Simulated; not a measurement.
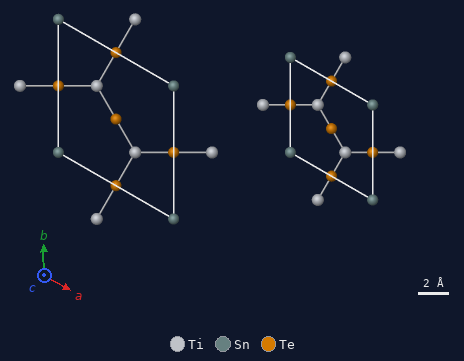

Two geometries of a crystal of Ti$_{2}$SnTe$_{3}$ (a generated structure, set up in P6/mmm) (coarse preliminary run), drawn at one scale. One is the start of a relaxation, the other its converged end. The picture is a ball-and-stick view of the cell of the calculation, seen along the c axis.

Computed with an electronic-structure code, DFT PBE, scalar-relativistic, plane waves, PAW. Set-up: plane-wave cutoff 420 eV; k-point mesh 3 × 3 × 4; occupations gaussian; smearing width 0.1 eV; no spin polarisation; cell and atoms relaxed; force threshold 0.04 eV/Å; at most 70 steps.

### Which geometry has the lower energy?

The left one is the relaxed one. After 16 accepted moves (18 points after the start) the energy has fallen by 6607 meV per atom. All forces vanish by symmetry, so only the cell relaxes. Pressure: 93.77 GPa at the start and 0.11 GPa at the end. At 2 points the geometry stayed and the basis and grid were re-selected for the new cell (energy shift of 255 meV per atom at most each time). The atoms keep their places relative to the cell (all moves are under 0.005 Å). The volume changes by +33.2 %, with a = b 6.476 → 9.067 Å (+40.0 %), c 4.535 → 3.080 Å (−32.1 %). Near-neighbour distances that change, for instance: Te–Te 4.535 → 3.080 Å, Ti–Ti 4.535 → 3.080 Å, Te–Te 3.238 → 4.534 Å, Te–Ti 1.869 → 2.618 Å. The space group stays P6/mmm (No. 191).

Run time: the PBE cell relaxation behind this (6 atoms in its input) took 4.4 min of wall time on one thread of Intel Xeon at 2.5 GHz (Skylake/Cascade Lake), with a peak memory of 0.56 GiB. Command: `dft run input.yaml --threads 1 --pin off --max-ram 2560MiB --backend cpu --events-out ev --progress --plain --runs-dir out`. The host was shared, so the time is rough. The program was a development build.
